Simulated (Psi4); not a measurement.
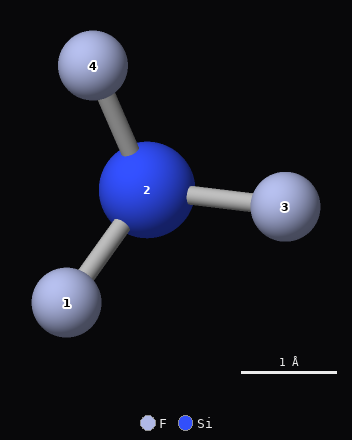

**Figure 1.** The structure (ball-and-stick view, seen at a tilt; atoms are numbered from 1 in the order of the input). Bond lengths as drawn: F–Si 1.59 Å.

## SiF₃: single-point calculation

SiF₃, multiplicity 2, computed with PBE/6-31G*, UKS (Psi4 1.11).

The geometry comes from this level: GFN2-xTB.

### The input (job.in)
```
memory 1600 MB

molecule {
  0 2
  F      0.787890    -0.508980     1.119030
  Si    -0.325240     0.244050     0.268860
  F     -0.962750    -0.889100    -0.646850
  F      0.500100     1.154030    -0.741040
  symmetry c1
}

set basis 6-31G*
set reference uks
set scf_type df
set guess sadno

e, wfn = energy("pbe", return_wfn=True)
```

Run on 1 thread of Intel Xeon @ 2.50GHz (Skylake/Cascade Lake), 16 GiB of memory available, shared host.

Launch command:
```bash
psi4 -n 1 job.in job.out
```

### The program's output
```
Psi4 1.11 release

   => Loading Basis Set <=

    Name: 6-31G*
    Role: ORBITAL
    Keyword: BASIS

         ---------------------------------------------------------
                                   SCF
                              UKS Reference
                        1 Threads,   1525 MiB Core
         ---------------------------------------------------------

  ==> Geometry <==

    Molecular point group: c1
    Full point group: C1

    Geometry (in Angstrom), charge = 0, multiplicity = 2:

       Center              X                  Y                   Z               Mass
    ------------   -----------------  -----------------  -----------------  -----------------
         F            0.822256264968    -0.534767378445     1.090621089659    18.998403162730
         SI          -0.290873735032     0.218262621555     0.240451089659    27.976926534650
         F           -0.928383735032    -0.914887378445    -0.675258910341    18.998403162730
         F            0.534466264968     1.128242621555    -0.769448910341    18.998403162730

  Running in c1 symmetry.

  Rotational constants: A =      0.24846  B =      0.24765  C =      0.14041 [cm^-1]
  Rotational constants: A =   7448.64041  B =   7424.37829  C =   4209.25328 [MHz]
  Nuclear repulsion =  176.933542927181890

  Charge       = 0
  Multiplicity = 2
  Electrons    = 41
  Nalpha       = 21
  Nbeta        = 20

  ==> Algorithm <==

  SCF Algorithm Type is DF.
  DIIS enabled.
  MOM disabled.
  Fractional occupation disabled.
  Guess Type is SADNO.
  Energy threshold   = 1.00e-06
  Density threshold  = 1.00e-06
  Integral threshold = 1.00e-12

  ==> Primary Basis <==

  Basis Set: 6-31G*
    Blend: 6-31G*
    Number of shells: 26
    Number of basis functions: 64
    Number of Cartesian functions: 64
    Spherical Harmonics?: false
    Max angular momentum: 2

  ==> DFT Potential <==

   => LibXC <=

    Version 7.1.2

   => Composite Functional: PBE <=

    PBE GGA Exchange-Correlation Functional

    Deriv               =              1
    GGA                 =           TRUE
    Meta                =          FALSE

    Exchange Hybrid     =          FALSE
    MP2 Hybrid          =          FALSE

   => Exchange Functionals <=

    1.0000     XC_GGA_X_PBE

   => Correlation Functionals <=

    1.0000     XC_GGA_C_PBE

   => LibXC Density Thresholds  <==

    XC_GGA_C_PBE:  1.00E-12
    XC_GGA_X_PBE:  1.00E-15

   => Molecular Quadrature <=

    Radial Scheme          =       TREUTLER
    Pruning Scheme         =           NONE
    Nuclear Scheme         =       TREUTLER

    Blocking Scheme        =         OCTREE
    BS radius alpha        =              1
    Pruning alpha          =              1
    Radial Points          =             75
    Spherical Points       =            302
    Total Points           =          87363
    Total Blocks           =            713
    Max Points             =            256
    Max Functions          =             63
    Weights Tolerance      =       1.00E-15

   => Loading Basis Set <=

    Name: (6-31G* AUX)
    Role: JKFIT
    Keyword: DF_BASIS_SCF

  ==> Integral Setup <==

  DFHelper Memory: AOs need 0.013 GiB; user supplied 0.982 GiB.
  SCF_SUBTYPE=INCORE selected. In-core MEM_DF algorithm will be used.
  Using in-core AOs.

  ==> MemDFJK: Density-Fitted J/K Matrices <==

    J tasked:                   Yes
    K tasked:                    No
    wK tasked:                   No
    Memory [MiB]:              1005
    Algorithm:                 Core
    Schwarz Cutoff:           1E-12
    Mask sparsity (%):       0.2930
    Fitting Condition:        1E-10

   => Auxiliary Basis Set <=

  Basis Set: (6-31G* AUX)
    Blend: CC-PVDZ-JKFIT
    Number of shells: 108
    Number of basis functions: 373
    Number of Cartesian functions: 373
    Spherical Harmonics?: false
    Max angular momentum: 3

  Cached 100.0% of DFT collocation blocks in 0.136 [GiB].

  Minimum eigenvalue in the overlap matrix is 5.5539529370E-03.
  Reciprocal condition number of the overlap matrix is 1.0457450480E-03.
    Using symmetric orthogonalization.

  ==> Pre-Iterations <==

   -------------------------------------------------------
    Irrep   Nso     Nmo     Nalpha   Nbeta   Ndocc  Nsocc
   -------------------------------------------------------
     A         64      64      21      20      20       1
   -------------------------------------------------------
    Total      64      64      21      20      20       1
   -------------------------------------------------------

  ==> Iterations <==

                           Total Energy        Delta E     RMS |[F,P]|

   @DF-UKS iter   1:  -587.89358624235751   -5.87894e+02   2.88069e-02 ADIIS/DIIS
   @DF-UKS iter   2:  -588.32508521570981   -4.31499e-01   1.48689e-02 ADIIS/DIIS
   @DF-UKS iter   3:  -588.39969960434541   -7.46144e-02   1.41711e-02 ADIIS/DIIS
   @DF-UKS iter   4:  -588.67807478887914   -2.78375e-01   2.36672e-03 ADIIS/DIIS
   @DF-UKS iter   5:  -588.68552887325495   -7.45408e-03   1.61906e-04 ADIIS/DIIS
   @DF-UKS iter   6:  -588.68556945926969   -4.05860e-05   1.39306e-05 DIIS
   @DF-UKS iter   7:  -588.68556969103702   -2.31767e-07   7.36245e-06 DIIS
   @DF-UKS iter   8:  -588.68556971758596   -2.65489e-08   6.07486e-06 DIIS
   @DF-UKS iter   9:  -588.68556976747163   -4.98857e-08   4.39706e-07 DIIS
  Energy and wave function converged.

  ==> Post-Iterations <==

   Electrons on quadrature grid:
      Nalpha   =   21.0000199047 ; deviation = 1.990e-05
      Nbeta    =   20.0000199163 ; deviation = 1.992e-05
      Ntotal   =   41.0000398211 ; deviation = 3.982e-05

   @Spin Contamination Metric:   1.064411807E-03
   @S^2 Expected:                7.500000000E-01
   @S^2 Observed:                7.510644118E-01
   @S   Expected:                5.000000000E-01
   @S   Observed:                5.000000000E-01

    Orbital Energies [Eh]
    ---------------------

    Alpha Occupied:

       1A    -65.532858     2A    -24.288760     3A    -24.288580
       4A    -24.288512     5A     -5.157044     6A     -3.569082
       7A     -3.568877     8A     -3.568868     9A     -1.119720
      10A     -1.090969    11A     -1.090746    12A     -0.520160
      13A     -0.447694    14A     -0.447533    15A     -0.421404
      16A     -0.391001    17A     -0.390943    18A     -0.365660
      19A     -0.365441    20A     -0.349067    21A     -0.238661

    Alpha Virtual:

      22A      0.008343    23A      0.008751    24A      0.075556
      25A      0.149908    26A      0.254196    27A      0.254517
      28A      0.276159    29A      0.526454    30A      0.526646
      31A      0.548971    32A      0.835579    33A      0.835621
      34A      1.101001    35A      1.101158    36A      1.128698
      37A      1.148582    38A      1.148993    39A      1.196477
      40A      1.253944    41A      1.288900    42A      1.289339
      43A      1.454149    44A      1.454761    45A      1.670254
      46A      1.704007    47A      1.729968    48A      1.737956
      49A      1.738234    50A      1.751536    51A      1.752103
      52A      1.771842    53A      1.801600    54A      1.801679
      55A      2.093706    56A      2.111820    57A      2.111874
      58A      2.686223    59A      2.804881    60A      2.888993
      61A      2.890457    62A      3.853560    63A      3.854502
      64A      4.302064

    Beta Occupied:

       1A    -65.530229     2A    -24.286304     3A    -24.286128
       4A    -24.286060     5A     -5.153329     6A     -3.565971
       7A     -3.565965     8A     -3.562296     9A     -1.114712
      10A     -1.085890    11A     -1.085672    12A     -0.510337
      13A     -0.441325    14A     -0.441168    15A     -0.410279
      16A     -0.386913    17A     -0.386856    18A     -0.361766
      19A     -0.361546    20A     -0.347017

    Beta Virtual:

      21A     -0.166881    22A      0.036634    23A      0.037002
      24A      0.082580    25A      0.186104    26A      0.276268
      27A      0.276605    28A      0.280090    29A      0.551189
      30A      0.551308    31A      0.600059    32A      0.852556
      33A      0.852627    34A      1.105923    35A      1.106110
      36A      1.132434    37A      1.157039    38A      1.157416
      39A      1.197834    40A      1.261393    41A      1.292084
      42A      1.292525    43A      1.459002    44A      1.459594
      45A      1.673615    46A      1.706317    47A      1.732589
      48A      1.738812    49A      1.739089    50A      1.752867
      51A      1.753443    52A      1.772330    53A      1.809761
      54A      1.809870    55A      2.100596    56A      2.121723
      57A      2.121789    58A      2.693872    59A      2.825356
      60A      2.897833    61A      2.899270    62A      3.858284
      63A      3.859220    64A      4.306390

    Final Occupation by Irrep:
              A
    DOCC [    20 ]
    SOCC [     1 ]
    NA   [    21 ]
    NB   [    20 ]

  @DF-UKS Final Energy:  -588.68556976747163

   => Energetics <=

    Nuclear Repulsion Energy =            176.9335429271818896
    One-Electron Energy =               -1171.5955521449282060
    Two-Electron Energy =                 457.9696859125751871
    DFT Exchange-Correlation Energy =     -51.9932464623005188
    Empirical Dispersion Energy =           0.0000000000000000
    VV10 Nonlocal Energy =                  0.0000000000000000
    Total Energy =                       -588.6855697674716339

  UHF NO Occupations:
  HONO-2 :   19  A 1.9998761
  HONO-1 :   20  A 1.9997426
  HONO-0 :   21  A 1.0000000
  LUNO+0 :   22  A 0.0002574
  LUNO+1 :   23  A 0.0001239
  LUNO+2 :   24  A 0.0001232
  LUNO+3 :   25  A 0.0000091

Computation Completed

Properties will be evaluated at   0.000000,   0.000000,   0.000000 [a0]

Properties computed using the SCF density matrix

 Multipole Moments:

 ------------------------------------------------------------------------------------
     Multipole            Electronic (a.u.)      Nuclear  (a.u.)        Total (a.u.)
 ------------------------------------------------------------------------------------

 L = 1.  Multiply by 2.5417464519 to convert [e a0] to [Debye]
 Dipole X            :          0.0224989           -0.4104166           -0.3879177
 Dipole Y            :         -0.0183224            0.3079639            0.2896415
 Dipole Z            :         -0.0194361            0.3392714            0.3198353
 Magnitude           :                                                    0.5802301

 ------------------------------------------------------------------------------------

	total time  =          4 seconds =       0.07 minutes

    Psi4 run time: 0:00:03.83
```

### Summary

```tsv
quantity	value
outcome	converged
total energy	−588.685570 hartree
basis functions	64
⟨S²⟩	0.751
dipole moment	1.47 D
wall time	5.4 s
peak memory	0.35 GiB
```
